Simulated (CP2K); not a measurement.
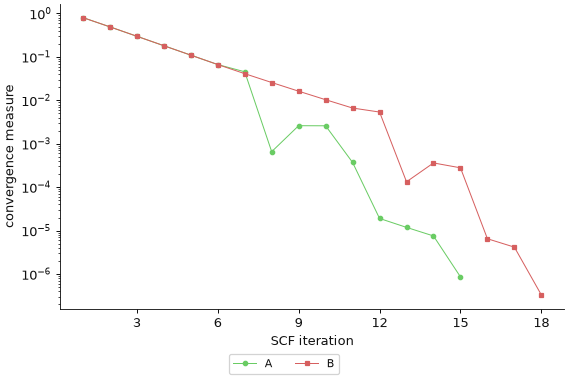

Two SCF runs that differ in one setting.
- system: 1,2,3-trimethylbenzene (SMILES Cc1cccc(C)c1C)
- method: CP2K, RHF PM3

A: usual settings
B: eps_diis set to 0.01 (from 0.1)

Question: Which runs converged, and in how many iterations?

Answer: Run A converged in 15 iterations. Run B converged in 18 iterations. CP2K mixes the density linearly, with weight alpha, until the error falls below EPS_DIIS, and only then turns to DIIS. That happens at step 7 with the usual settings and at step 12 in the changed run. Both end at the same energy within 1 meV.

Run times: of two timed runs behind this (inputs of 21 atoms), the shorter took 0.28 s of wall time and the longer 0.3 s, on one thread of Arm Neoverse V1. The hosts were shared with other jobs.
